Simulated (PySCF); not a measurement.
```xyz
20

C     2.8641    0.6552    0.9283
O     2.4935   -0.6500    0.8766
C     1.6560   -1.0117   -0.2123
B     0.1824   -0.4346   -0.1744
C    -0.9489   -0.7343   -1.2330
C    -2.0519    0.2857   -0.9007
C    -1.9502    0.5056    0.6100
C    -0.4417    0.5179    0.9117
H     2.8763    1.2308    0.0175
H     3.5563    0.8711    1.7184
H     2.1539   -0.7319   -1.1557
H     1.6327   -2.1072   -0.1967
H    -0.6663   -0.6993   -2.2853
H    -1.3332   -1.7439   -1.0589
H    -1.8400    1.2238   -1.4176
H    -3.0438   -0.0510   -1.2033
H    -2.4531    1.4198    0.9258
H    -2.4149   -0.3335    1.1314
H    -0.2262    0.2692    1.9508
H    -0.0502    1.5291    0.7645
```

Geometry: GFN2-xTB.

The calculation used UKS B3LYP, pcH-1 on B C H O, non-relativistic, mean-field spin-orbit, GIAO (PySCF).

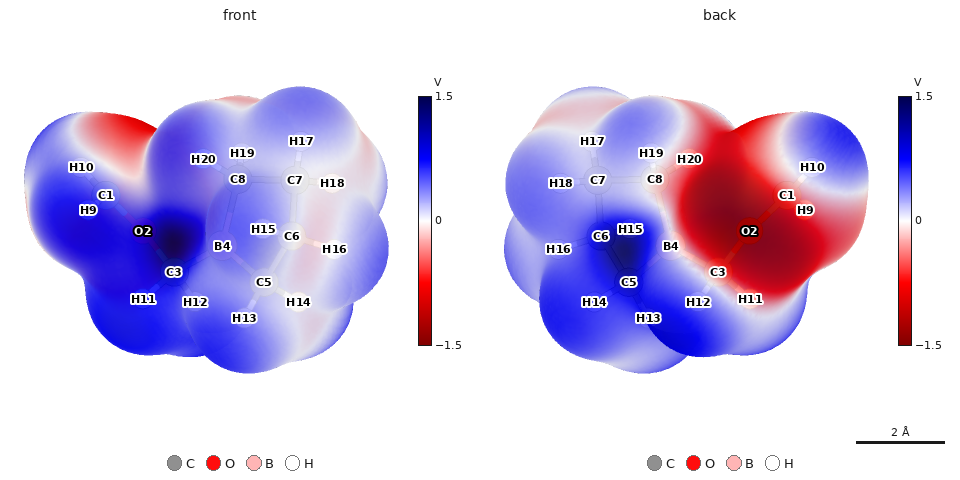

C6H12BO (SMILES [CH2]OCB1CCCC1) (doublet). The molecular electrostatic potential painted on the density surface at 0.002 e/bohr³, seen from the front and from behind; the colour scale runs from red (negative) to blue (positive).

> Where is the surface potential most negative and most positive?

The most negative region (about −1.4 V) lies over O2, the most positive (about +1.3 V) over B4. O2 is a likely acceptor of a hydrogen bond.

The PySCF run behind this (20 atoms in its input) took 2.7 min (wall time) on one thread of AMD EPYC, with a peak memory of 0.97 GiB. The host was shared with other jobs, which can slow a run.
